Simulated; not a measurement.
## Single-point calculation of BeZnSe$_{2}$

System: BeZnSe$_{2}$ (4 atoms in the cell).
Method: independent-particle optics of LDA bands, plane waves, PAW.

The structure was built on a prototype by a generator; it need not be a known phase. The run did not end well. The geometry comes from this level: r2SCAN.

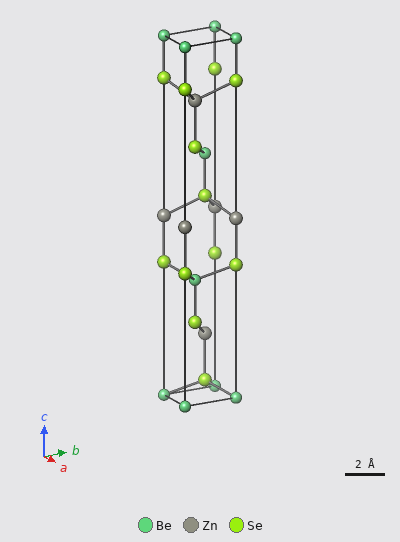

**Figure 1.** The input geometry (ball-and-stick view of the cell 3 times as large as that of the calculation, set on its symmetry axes, seen slightly off an axis). Near neighbours in the crystal (not all of them lie inside the picture): Be has 4 Se at 2.22 to 2.32 Å; Zn has 4 Se at 2.40 to 2.44 Å; Se has 3 Be at 2.32 Å and 1 Zn at 2.44 Å; Se has 1 Be at 2.22 Å and 3 Zn at 2.40 Å.

## Input file
```yaml
crystal:
  lattice:
    - [1.9151172175, 1.105693441, 6.2815836757]
    - [-1.9151172175, 1.105693441, 6.2815836757]
    - [0.0, -2.211386882, 6.2815836757]
  atoms:
    - { symbol: Be, position: [0.9997424208, -0.0002575792, -0.0002575792] }
    - { symbol: Zn, position: [0.4988192232, 0.4988192232, 0.4988192232] }
    - { symbol: Se, position: [0.3695082266, 0.3695082266, 0.3695082266] }
    - { symbol: Se, position: [0.8819301295, 0.8819301295, 0.8819301295] }
kpoints:
  mp_grid: { grid: [8, 8, 8] }
hamiltonian:
  xc: lda
scf:
  occupations: { method: fixed }
output:
  optics: { e_range: [0, 15], de: 0.05, sigma: 0.1, bands: auto }
  write_density: true
  write_potential: true
  elf: true
  volumetric_format: npy
```

Machine: 4 threads of Arm Neoverse N1, 54 GiB of memory available, shared host.

Launch command:
```bash
dft run input.yaml --threads 4 --pin off --max-ram 3686MiB --backend cpu --events-out ev --progress --plain --runs-dir out
```

## Log
```
basis.fft_grid_basis auto: the FFT boxes are laid along the combinations [[1, -1, 0], [0, 1, 0], [0, -1, 1]] of the cell's own vectors, 3.830, 6.659 and 3.830 Å long. The dense box has 27×45×27 points. Along the cell's own vectors, as sized, it would have 45×45×45, 2.78 times as many. Of the 6 symmetry operations that the crystal satisfies within crystal.symmetry.tolerance (time reversal apart; of a slab, those that keep its plane) the dense box along the cell's own vectors carries 6, and the one as laid loses 4 of those. basis.fft_grid_basis: typed keeps the cell's own vectors: state it where this run's energies or levels are differenced outside the engine with another run's, or held beside a run that keeps those vectors. Those combinations have planes normal to reciprocal vector 3, as the cell's own vectors have. Each planar average written beside output.write_density, output.write_potential has a row for each plane of the box: 27. The volumetric files lie along those combinations, not along the cell's own vectors: a cube or XSF file states them, and fields.json those of NumPy files.
Engine: dft, aarch64-unknown-linux-gnu
Pseudopotentials: kind: paw
Pseudopotential: Be, paw, valence charge 2, recommended cutoff 420 eV (normal), Be.paw
Pseudopotential: Zn, paw, valence charge 12, recommended cutoff 420 eV (normal), Zn.paw
Pseudopotential: Se, paw, valence charge 16, recommended cutoff 420 eV (normal), Se.paw
Functional definition: SPW92
  exchange = slater_x
  correlation = pw_c
Crystal: 4 atoms, lattice volume = 79.809 Å³
Basis set: ecut = 420 eV, 1527 PW (Γ), FFT grids on a1−a2, a2, −a2+a3
Bands: 28, of which v1, the nominal top of the filled ones, is band 23 counted from 1 (22 counted from 0)
Symmetry: 6 space group operations
Space group: R3m (ITA 160), of the structure as read, at distance tolerance 4.3e-5 Å
k-points: 65 of 512 (time reversal used)
Non-local potential: Be, projectors of the file, l = 0: 2, l = 1: 2, l = 2: 1
Non-local potential: Zn, projectors of the file, l = 0: 2, l = 1: 2, l = 2: 3, l = 3: 1
Non-local potential: Se, projectors of the file, l = 0: 2, l = 1: 2, l = 2: 3, l = 3: 1
PAW form: soft (Blöchl's): semilocal exchange-correlation on the pseudo side does not see the compensation charge
PAW frozen core: Be, regenerated for the run's functional, and the local potential with it (the file was generated under x = pbe(κ = 0.804, μ = 0.2195149727645171), c = pbe(β = 0.06672455060314922))
PAW frozen core: Zn, regenerated for the run's functional, and the local potential with it (the file was generated under x = pbe(κ = 0.804, μ = 0.2195149727645171), c = pbe(β = 0.06672455060314922))
PAW frozen core: Se, regenerated for the run's functional, and the local potential with it (the file was generated under x = pbe(κ = 0.804, μ = 0.2195149727645171), c = pbe(β = 0.06672455060314922))
PAW one-centre angular grid: Be, 110 points (default); XC on 64 Gauss nodes
PAW one-centre angular grid: Zn, 590 points (default); XC on 64 Gauss nodes
PAW one-centre angular grid: Se, 590 points (default); XC on 64 Gauss nodes
Initial density: superposition of atomic densities (neutral atoms: chi_scale 0, normalization atom), corrected by the library's trained network
Initial wavefunctions: pseudopotential atomic-orbital guess
Functional: x = slater, c = lda
SCF iter   1: F=—  HF=-14103.790149 eV  |F-HF|=—  |Δ(HF+E_count)|=         —  Δρ=4.67e-3  dr2=1.18e-2  ethr=1.77e-3  ⟨swp⟩=4.7  Hψ=7174  notcnv=0  defer=170
preconditioner: auto → Resta (q_TF=auto, 2.489 Å⁻¹)  ε∞=4.9  [insulator: Δε(μ)=2.030 eV  Ē_g=10.762 eV  n_scr=22 (ndim 8)  ℏωp=21.2 eV  f_vac=0.050  ε∞_Penn≈4.9]
SCF iter   2: F=—  HF=-14103.787362 eV  |F-HF|=—  |Δ(HF+E_count)|=   2.79e-3  Δρ=2.20e-3  dr2=2.55e-3  ethr=2.56e-5  ⟨swp⟩=2.0  Hψ=3187  notcnv=0  defer=195
SCF iter   3: F=—  HF=-14103.787082 eV  |F-HF|=—  |Δ(HF+E_count)|=   2.80e-4  Δρ=1.32e-3  dr2=6.82e-4  ethr=5.54e-6  ⟨swp⟩=2.0  Hψ=2600  notcnv=0  defer=195
SCF iter   4: F=—  HF=-14103.786820 eV  |F-HF|=—  |Δ(HF+E_count)|=   2.62e-4  Δρ=3.20e-4  dr2=7.75e-5  ethr=1.48e-6  ⟨swp⟩=2.0  Hψ=2591  notcnv=0  defer=193
SCF iter   5: F=—  HF=-14103.786811 eV  |F-HF|=—  |Δ(HF+E_count)|=   8.34e-6  Δρ=8.45e-5  dr2=8.67e-6  ethr=1.69e-7  ⟨swp⟩=2.4  Hψ=2773  notcnv=0  defer=65
SCF iter   6: F=—  HF=-14103.786811 eV  |F-HF|=—  |Δ(HF+E_count)|=   3.53e-7  Δρ=4.18e-5  dr2=1.70e-6  ethr=1.88e-8  ⟨swp⟩=2.0  Hψ=3196  notcnv=0  defer=65
SCF iter   7: F=—  HF=-14103.786811 eV  |F-HF|=—  |Δ(HF+E_count)|=   1.56e-7  Δρ=9.07e-6  dr2=8.38e-8  ethr=3.69e-9  ⟨swp⟩=2.0  Hψ=3190  notcnv=0  defer=65
SCF iter   8: F=—  HF=-14103.786811 eV  |F-HF|=—  |Δ(HF+E_count)|=   6.90e-9  Δρ=1.75e-6  dr2=4.08e-9  ethr=1.82e-10  ⟨swp⟩=2.0  Hψ=3214  notcnv=0  defer=65
SCF iter   9: F=—  HF=-14103.786811 eV  |F-HF|=—  |Δ(HF+E_count)|=  5.95e-10  Δρ=6.25e-7  dr2=4.59e-10  ethr=8.86e-12  ⟨swp⟩=2.0  Hψ=3250  notcnv=0  defer=65
SCF iter  10: F=—  HF=-14103.786811 eV  |F-HF|=—  |Δ(HF+E_count)|=  1.73e-10  Δρ=2.25e-7  dr2=7.43e-11  ethr=1.00e-12  ⟨swp⟩=2.0  Hψ=2925  notcnv=0  defer=65
SCF iter  11: F=-14103.786811 eV  HF=-14103.786811 eV  |F-HF|=1.82e-12  |Δ(HF+E_count)|=  1.46e-11  Δρ=7.56e-8  dr2=7.89e-12  ethr=1.00e-12  ⟨swp⟩=7.8  Hψ=7853  notcnv=0
SCF 1 converged in 11 iterations: F = -14103.786811 eV  dr2 = 7.89e-12
  greatest PAW one-centre occupation: 1.000 electrons in one spin orbital (limit 2), on the Se atom at site 3 (counted from 0), in its partial waves of l = 2
```

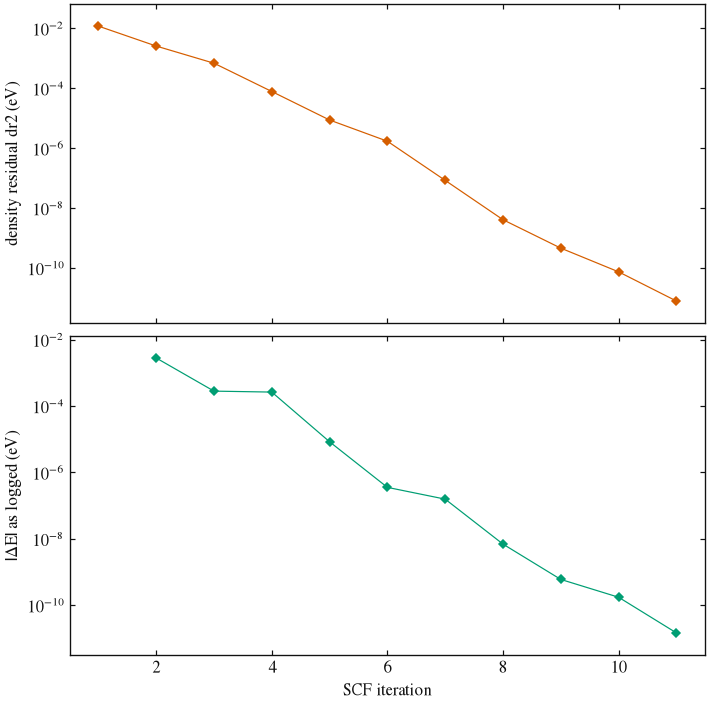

**Figure 2.** Convergence of the self-consistent field: density residual dr2 and size of the energy change against the SCF iteration. The run ended after 11 iterations.

```
NSCF: frozen V_eff on 65 k-points
Optics k sum: 0 of 65 k-points
Optics k sum: 4 of 65 k-points
Optics k sum: 7 of 65 k-points
Optics k sum: 10 of 65 k-points
Optics k sum: 13 of 65 k-points
Optics k sum: 17 of 65 k-points
Optics k sum: 20 of 65 k-points
Optics k sum: 23 of 65 k-points
Optics k sum: 26 of 65 k-points
Optics k sum: 30 of 65 k-points
Optics k sum: 33 of 65 k-points
Optics k sum: 36 of 65 k-points
Optics k sum: 39 of 65 k-points
Optics k sum: 43 of 65 k-points
Optics k sum: 46 of 65 k-points
Optics k sum: 49 of 65 k-points
Optics k sum: 52 of 65 k-points
Optics k sum: 56 of 65 k-points
Optics k sum: 59 of 65 k-points
Optics k sum: 62 of 65 k-points
Optics k sum: 65 of 65 k-points
Optics k sum: 0 of 65 k-points
```

## Outcome

| quantity | value |
| --- | --- |
| outcome | stopped at the time limit |
| space group (tolerance 0.01 Å) | R3m (160) |
| wall time | 4 min (CPU time 9.6 min) |
| peak memory | 1.6 GiB |

## Diagnosis

The run was cut off by its time limit, so the output is incomplete.
